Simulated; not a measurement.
BNH₆: several calculations on one system

Part 1: Relaxation

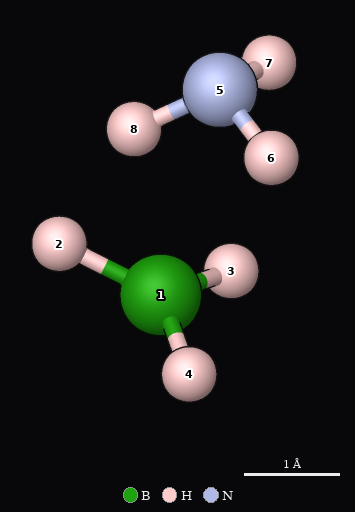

BNH$_{6}$, before the relaxation. Style: ball-and-stick. Shown from a free direction.

The run was meant to prepare an end point of a later path (reaction) calculation, from a guessed geometry; whether the relaxed structure still is that end point isn't judged here.

These are results of RKS PBE0/def2-SVP, not measurements.

Input
```yaml
crystal:
  periodic: [false, false, false]
  atoms:
    - { symbol: B, position_ang: [0.026808, 0.245144, 0.022437] }
    - { symbol: H, position_ang: [-0.13949, 0.53272, 1.173805] }
    - { symbol: H, position_ang: [1.145381, 0.202146, -0.429853] }
    - { symbol: H, position_ang: [-0.929932, 0.061696, -0.690443] }
    - { symbol: "N", position_ang: [0.008039, -2.241752, 1.166728] }
    - { symbol: H, position_ang: [-0.536667, -2.441261, 0.327596] }
    - { symbol: H, position_ang: [0.994748, -2.223326, 0.907686] }
    - { symbol: H, position_ang: [-0.253087, -1.298969, 1.519444] }
basis:
  gaussian: { orbitals: def2-SVP }
hamiltonian:
  xc: pbe0
relax:
  f_tol: 0.03
  max_steps: 50
```

Run as
```bash
dft run input.yaml --threads 1 --pin off --max-ram 2048MiB --backend cpu --events-out ev --progress --plain --runs-dir out
```

Question: What does the optimiser find from here?

Answer: The atom that moves furthest after the best rigid fit is N5 (0.70 Å). Largest moves by element: N 0.70 Å, H 0.64 Å, B 0.41 Å. Some distances before and after: B1–N5 2.738 → 1.635 Å, B1–H2 1.198 → 1.224 Å, N5–H8 1.040 → 1.020 Å, B1–H3 1.207 → 1.224 Å. New bonds form, among them: B1–N5 (2.74 → 1.64 Å). Among the angles between lasting bonds that change: H3–B1–H4 120.5° → 113.1°, H2–B1–H3 119.8° → 113.1°. After 10 geometry steps the energy has fallen by 1.491 eV. The largest force component goes from 0.92 to 0.028 eV/Å. The forces were under the threshold at step 8 (counted from 0), but the run went on from there.

Step by step:

```
step  E − E(0), eV  largest force component, eV/Å
   0        0.0000                         0.9205
   1       -0.0538                         1.6500
   2       -0.1564                         1.5664
   3       -0.3045                         0.9558
   4       -0.5660                         2.5148
   5       -0.9906                         1.7950
   6       -1.4031                         0.6596
   7       -1.4731                         0.1854
   8       -1.4902                         0.0170
   9       -1.4908                         0.0717
  10       -1.4911                         0.0285
```

Final geometry:

```xyz
8

B     0.0608   -0.1266    0.1814
H     0.2624    0.6157    1.1339
H     0.9794   -0.1294   -0.6278
H    -1.0352    0.0447   -0.3364
N     0.0189   -1.6370    0.8065
H    -0.1415   -2.3316    0.0765
H     0.8990   -1.8684    1.2680
H    -0.7279   -1.7311    1.4953
```

The end point in the same view:

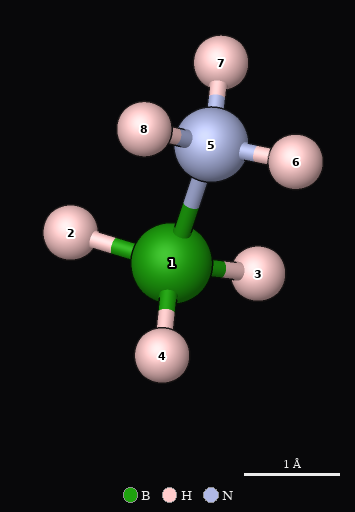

Part 2: Relaxation

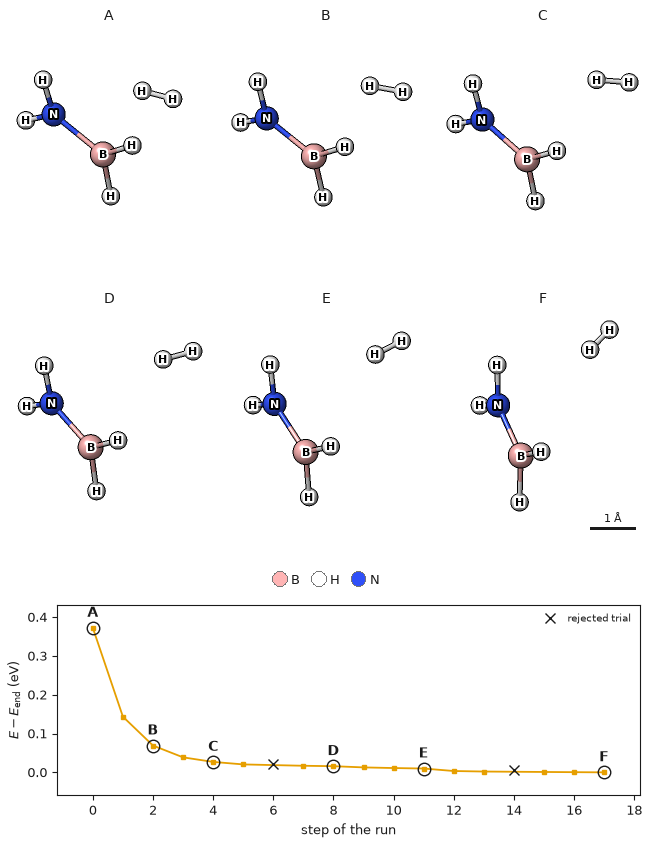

Frames of a relaxation of BNH₆, marked on the history of the run. Style: ball-and-stick. Shown at a tilt.

The run was meant to prepare an end point of a later path (reaction) calculation, from a guessed geometry; whether the relaxed structure still is that end point isn't judged here.

Level of theory: RKS PBE0/def2-SVP. (no spin polarisation; force threshold 0.03 eV/Å; at most 50 steps)

What happens along the run?

Answer. The energy falls by 0.372 eV in 15 accepted moves (17 points after the start). The largest force component goes from 2.5 to 0.028 eV/Å. The line search rejected the trial steps at points 6, 14 of the run, counted from 0. The forces were under the threshold at step 7 (counted from 0), but the run went on from there. The largest move after the best rigid fit is that of an H atom, 1.43 Å. By element the largest moves are H 1.43 Å, B 0.67 Å, N 0.30 Å. Some distances before and after: B–N 1.464 → 1.390 Å, H–H 0.720 → 0.762 Å, B–H 1.207 → 1.211 Å. From step 0 to 2: an H atom moves most (0.39 Å), energy −0.303 eV. From step 2 to 4: an H atom moves most (0.35 Å), energy −0.042 eV. From step 4 to 8: an H atom moves most (0.35 Å), energy −0.011 eV. From step 8 to 11: an H atom moves most (0.26 Å), energy −0.006 eV. From step 11 to 17: an H atom moves most (0.30 Å), energy −0.010 eV.

```
step  E − E(0), eV  largest force component, eV/Å      note
   0        0.0000                         2.5209          
   1       -0.2288                         1.1370          
   2       -0.3031                         0.3355          
   3       -0.3335                         0.1958          
   4       -0.3453                         0.1342          
   5       -0.3517                         0.0705          
   6       -0.3505                         0.4124  rejected
   7       -0.3552                         0.0275          
   8       -0.3563                         0.2437          
   9       -0.3594                         0.1077          
  10       -0.3611                         0.3624          
  11       -0.3623                         0.3862          
  12       -0.3687                         0.0174          
  13       -0.3701                         0.0289          
  14       -0.3664                         0.3761  rejected
  15       -0.3712                         0.1004          
  16       -0.3717                         0.0725          
  17       -0.3722                         0.0284
```

Part 3: Path

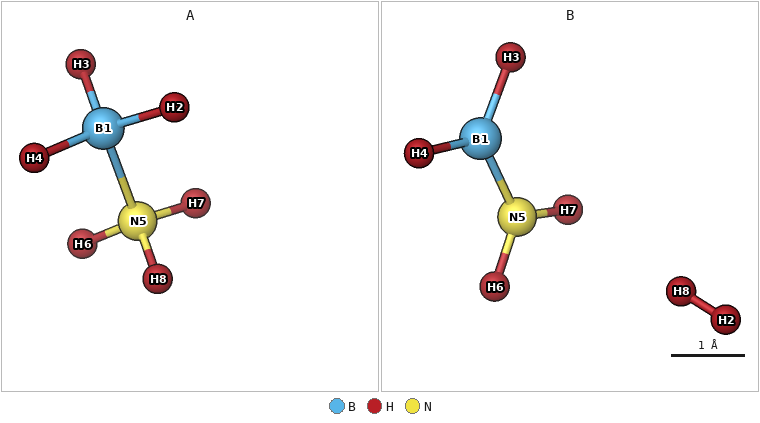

The two relaxed end points of a path for BNH6. A ball-and-stick model, seen from a free direction.

All numbers below come from an electronic-structure code, RKS PBE0/def2-SVP.

Set-up: 9 movable images; climbing image; force threshold 0.05 eV/Å; iteration limit 60.

Start:
```xyz
8

B     0.0414   -0.1340    0.1633
H     0.2526    0.6335    1.0935
H     0.9414   -0.1418   -0.6665
H    -1.0686    0.0082   -0.3331
N     0.0376   -1.6298    0.8240
H    -0.1282   -2.3437    0.1141
H     0.9315   -1.8367    1.2704
H    -0.6919   -1.7191    1.5317
```

End:
```xyz
8

B     0.1574   -0.6096   -0.8213
H    -0.4714   -0.2193    3.3841
H     1.1604    0.0070   -1.1046
H    -0.8972   -0.3968   -1.3775
N     0.2187   -1.5876    0.1639
H    -0.5776   -2.1476    0.4414
H     1.0689   -1.8244    0.6597
H    -0.3433   -0.3852    2.6518
```

> What barrier does the band find between them, and by what path?

Forward barrier 155.5 kJ/mol, backward barrier 139.7 kJ/mol, with image 5 at the top; the reaction energy is +15.8 kJ/mol. Breaking: B1–H2 (1.22 → 1.38 at the top → 4.27 Å), N5–H8 (1.02 → 1.40 at the top → 2.82 Å). Forming: H2–H8 (2.57 → 0.99 at the top → 0.76 Å). The band converged in 21 iterations. The largest component of the band force went from 6.8 to 0.041 eV/Å. The climbing image converged on the top of the path. Its vibrational analysis gives one imaginary mode (1295i cm⁻¹), as a transition state must have.

Energies of the converged images:

| image | path (Å) | E (kJ/mol) |
| --- | --- | --- |
| 0 | 0.00 | 0.0 |
| 1 | 0.46 | 2.7 |
| 2 | 0.92 | 8.0 |
| 3 | 1.38 | 21.4 |
| 4 | 1.84 | 81.2 |
| 5 | 2.30 | 155.5 |
| 6 | 3.06 | 58.3 |
| 7 | 3.83 | 23.5 |
| 8 | 4.59 | 17.9 |
| 9 | 5.35 | 16.5 |
| 10 | 6.11 | 15.8 |

The geometry at the top of the path:

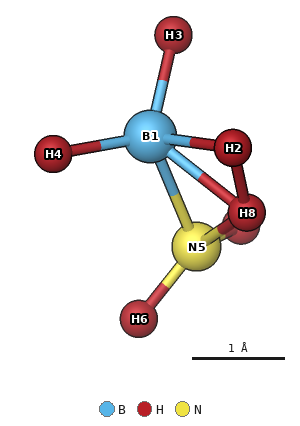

Wall time of the runs: PBE0/def2-SVP relaxation (2 runs, 8 atoms), 16 to 23 s each; PBE0/def2-SVP vibrational analysis, 44 s; PBE0/def2-SVP path search (8 atoms), 3.9 min. They ran on one thread of Arm Neoverse V1. The times give a sense of scale, and aren't a controlled comparison. The hosts were shared, and the program was a development build.
